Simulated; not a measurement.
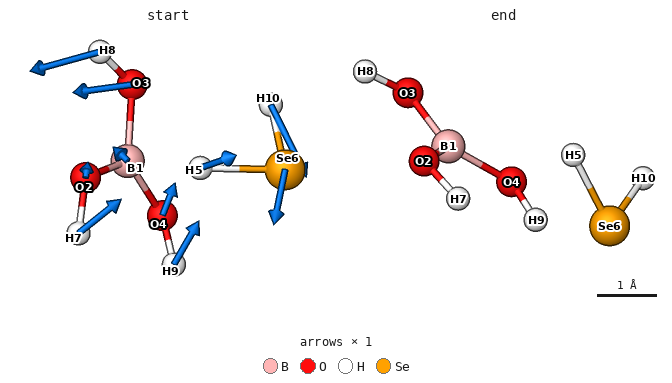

The structure of BH5SeO3 before (left) and after (right) a relaxation, at one scale. The blue arrows give the displacements, at their true length.

The picture is a ball-and-stick view, seen at a tilt.

The run was meant to prepare an end point of a later path (reaction) calculation, from a guessed geometry; whether the relaxed structure still is that end point isn't judged here.

All numbers below come from RKS PBE/def2-SVP. Set-up: no spin polarisation; force threshold 0.03 eV/Å; at most 50 steps.

Describe what moved and what it gained.

Answer. The energy falls by 17.8 kJ/mol in 26 accepted moves (29 points after the start). Largest force component: 1.2 eV/Å at the start, 0.02 eV/Å at the end. The line search rejected the trial steps at points 2, 14, 23 of the run, counted from 0. The forces were under the threshold at step 24 (counted from 0), but the run went on from there. The largest move after the best rigid fit is that of H10, 1.42 Å. By element the largest moves are H 1.42 Å, O 1.19 Å, Se 1.05 Å, B 0.42 Å. Among the contacts that change: B1–O2 1.449 → 1.386 Å, H5–Se6 1.501 → 1.485 Å, B1–O4 1.368 → 1.380 Å. Bond angles that change, for instance: B1–O4–H9 114.1° → 111.2°. Among other motions, groups turn about B1–O4 by about 25°. The run took 65 s on 2 threads of Arm Neoverse V1, on a shared host, peak memory 0.15 GiB.

Limits of the set-up: the start holds two separate molecules, 2.3 Å apart at their closest, whose relative position is a soft coordinate and is computed without a dispersion correction.
